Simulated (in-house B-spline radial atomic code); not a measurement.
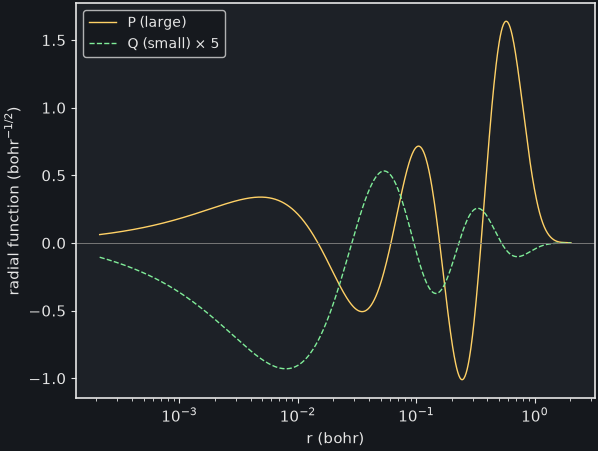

System: the plutonium ion Pu³⁴⁺, configuration [Ne] 3s2 3p5 3d10 4s2 4p6 4d10 4f14 5s1 (3p1/2: 2, 3p3/2: 3). Level of theory: Dirac-Hartree-Fock, average of configuration, Fermi nucleus, basis-set limit. Computed with an in-house B-spline radial code.

The plot shows the large and small radial components of one occupied spinor.

> Which spinor (n, l, j) is it?

It is 5s1/2. The spinor has κ = −1: the large component has l = 0 and 4 radial nodes (r = 0.0148, 0.0613, 0.158 and 0.353 bohr), the small one has l = 1. The small component carries 0.17 % of the norm; ⟨r⟩ = 0.579 bohr and the eigenvalue is −1259 eV. The nodes of P give n − l − 1 and its extent picks the shell; Q has as many nodes as P for κ < 0 and one more for κ > 0.

Run time: the run behind this took 0.67 s (wall time) on one thread (processor not recorded).
